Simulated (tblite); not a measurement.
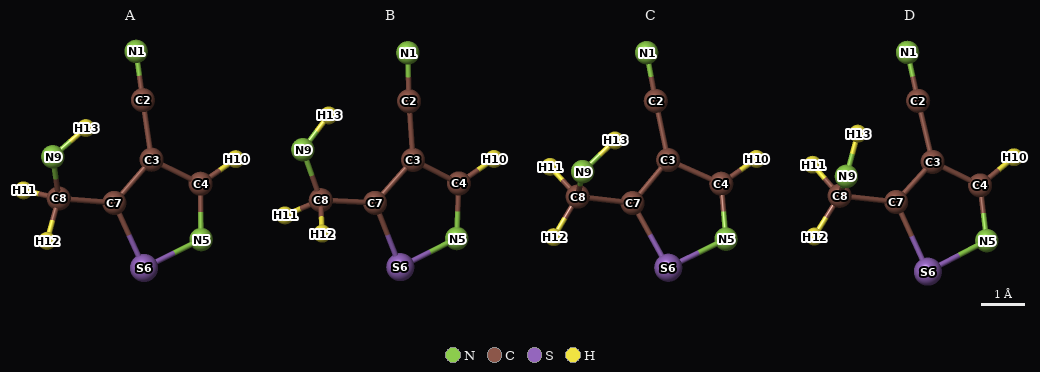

4 geometries from one relaxation of C5H4N3S (multiplicity 2), in shuffled order. The picture is a ball-and-stick view, seen at a tilt.

Computed with GFN2-xTB geometry optimisation, gas phase (tblite 0.8.0). 

Put them in the order of the run, from the start to the converged end.

Answer. D, C, A, B. They are steps 0, 32, 90, 140, at +13.9 kcal/mol, +1.91 kcal/mol, +0.37 kcal/mol relative to the last. H11 moves most after the best rigid fit: 1.20 Å. Largest moves by element: H 1.20 Å, N 1.05 Å, C 0.51 Å, S 0.45 Å. Near-neighbour distances that change, for instance: N5–S6 1.724 → 1.629 Å, C3–C4 1.340 → 1.421 Å, C8–N9 1.453 → 1.384 Å, S6–C7 1.796 → 1.730 Å. Bond angles that change, for instance: C7–C8–N9 111.3° → 121.4°, C2–C3–C7 121.2° → 127.1°, C7–C8–H12 113.6° → 108.9°. Among other motions, torsion angles change about C8–N9 by about 70°, C7–C8 by about 70°. After 140 geometry steps the energy has fallen by 13.9 kcal/mol.

Timing: the GFN2-xTB geometry optimisation behind this (13 atoms in its input) took 0.94 s (wall time) on one thread of Arm Neoverse V1, with a peak memory of 0.18 GiB. The host was shared with other jobs, which can slow a run.
